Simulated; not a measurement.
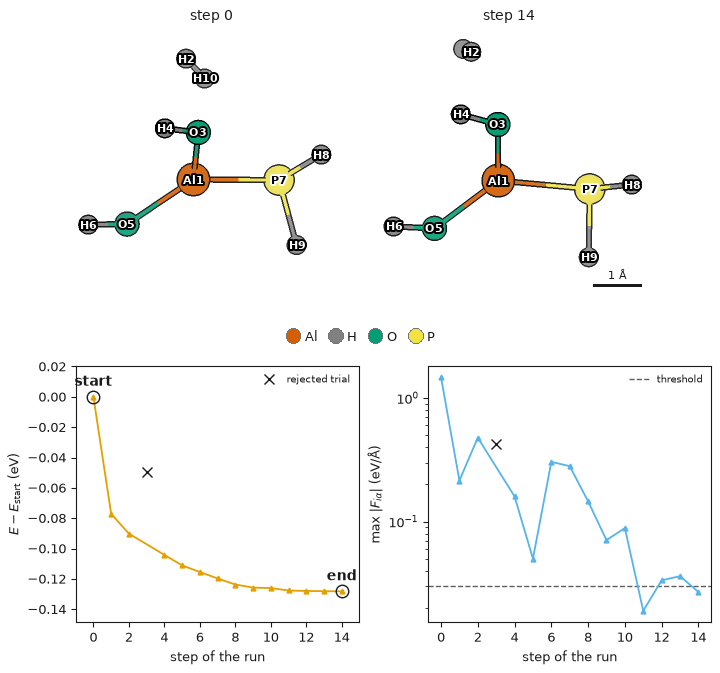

First and last geometry of a relaxation of AlPH₆O₂, with the history of the run. A ball-and-stick model, seen at a tilt.

The run was meant to prepare an end point of a later path (reaction) calculation, from a guessed geometry; whether the relaxed structure still is that end point isn't judged here.

Level of theory: RKS PBE0-D4/6-31G*.

The input:
```yaml
crystal:
  periodic: [false, false, false]
  atoms:
    - { symbol: Al, position_ang: [0.028426, 0.622484, -0.188032] }
    - { symbol: H, position_ang: [0.071953, -0.279411, 2.422545] }
    - { symbol: O, position_ang: [1.42055, -0.36785, -0.211947] }
    - { symbol: H, position_ang: [1.475776, -1.214516, -0.662779] }
    - { symbol: O, position_ang: [-1.433253, 0.188823, -0.964389] }
    - { symbol: H, position_ang: [-1.577419, -0.637159, -1.434079] }
    - { symbol: P, position_ang: [0.128662, 2.583663, 0.988739] }
    - { symbol: H, position_ang: [1.551467, 2.581828, 1.003182] }
    - { symbol: H, position_ang: [0.029088, 3.434247, -0.150367] }
    - { symbol: H, position_ang: [-0.140149, 0.398691, 2.423928] }
basis:
  gaussian: { orbitals: "6-31G*" }
hamiltonian:
  xc: pbe0
  dispersion: d4
relax:
  f_tol: 0.03
  max_steps: 50
```

Launched with:
```bash
dft run input.yaml --threads 1 --pin off --max-ram 2048MiB --backend cpu --events-out ev --progress --plain --runs-dir out
```

Q: Read the history and describe the run.

A: It converged. H10 moves most after the best rigid fit: 1.01 Å. By element the largest moves are H 1.01 Å, P 0.37 Å, O 0.24 Å, Al 0.16 Å. Some distances before and after: H2–H10 0.711 → 0.746 Å, Al1–P7 2.289 → 2.310 Å. Among other motions, groups turn about Al1–P7 by about 25°. The energy falls by 0.128 eV in 13 accepted moves (14 points after the start). The largest force component goes from 1.5 to 0.027 eV/Å. The line search rejected the trial step at point 3 of the run, counted from 0. Cost: 62 s on 1 thread of Arm Neoverse V1 (shared host), peak memory 0.16 GiB.

Limits of the set-up: the start holds two separate molecules, 2.6 Å apart at their closest, whose relative position is a soft coordinate.
